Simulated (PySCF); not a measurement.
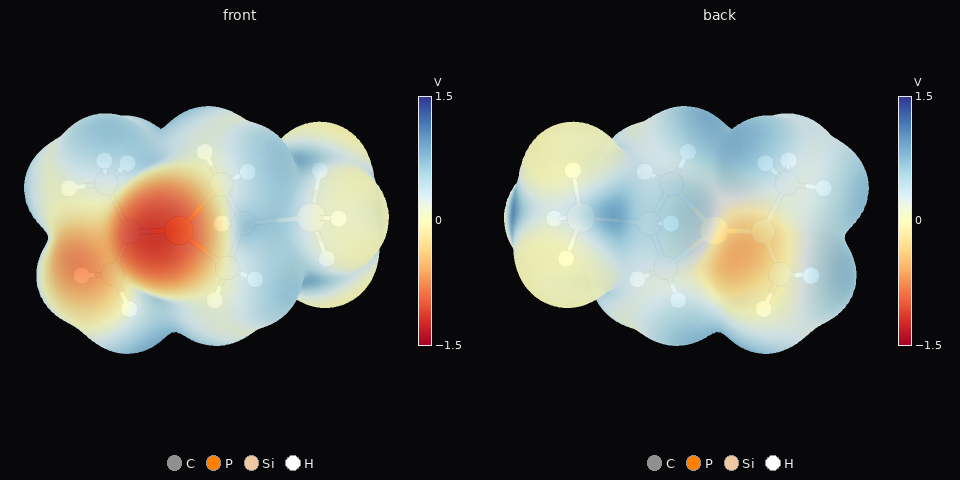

Figure 1: C6H13PSi (SMILES C=C(C)P1CC([SiH3])C1). The electrostatic potential painted on the density surface at 0.002 e/bohr³, seen from the front and from behind; red is negative and blue positive.

Geometry: GFN2-xTB.

These are results of PBE0/pcSseg-1, SCF density, gas phase, non-relativistic (PySCF), not measurements.

```tsv
atom	x (Å)	y (Å)	z (Å)
C	-2.1232	-0.5910	-1.7425
C	-1.8169	-0.4455	-0.4601
C	-2.6394	0.3878	0.4771
P	-0.4794	-1.4436	0.3133
C	0.9411	-1.0274	-0.8417
C	1.1917	0.3094	-0.1249
Si	3.0010	0.8627	0.0458
C	0.4745	-0.0758	1.1790
H	-1.5489	-1.2225	-2.4004
H	-2.9614	-0.0787	-2.1891
H	-3.6225	0.5893	0.0562
H	-2.1508	1.3432	0.6706
H	-2.7592	-0.1266	1.4307
H	1.7520	-1.7418	-0.6869
H	0.7173	-0.9737	-1.9055
H	0.6060	1.0842	-0.6294
H	3.0422	2.0702	0.8724
H	3.7568	-0.2091	0.6982
H	3.5524	1.1262	-1.2838
H	-0.0962	0.7056	1.6772
H	1.1539	-0.5260	1.9057
```

Q: Which sites attract a positive test charge, and which a negative one?

A: A positive charge is drawn to the negative regions and a negative charge to the positive ones. The most negative region (about −1.2 V, or −28 kcal/mol for a unit charge) lies over P4, the most positive (about +0.9 V, or +21 kcal/mol for a unit charge) over Si7.

Q: What dipole moment does the calculation give?

A: Its dipole moment is 1.19 D.

Run time: the PBE0/pcSseg-1 NMR shielding run behind this (21 atoms in its input) took 55 s of wall time on one thread of Arm Neoverse V1, with a peak memory of 0.93 GiB. The host was shared, so the time is rough.
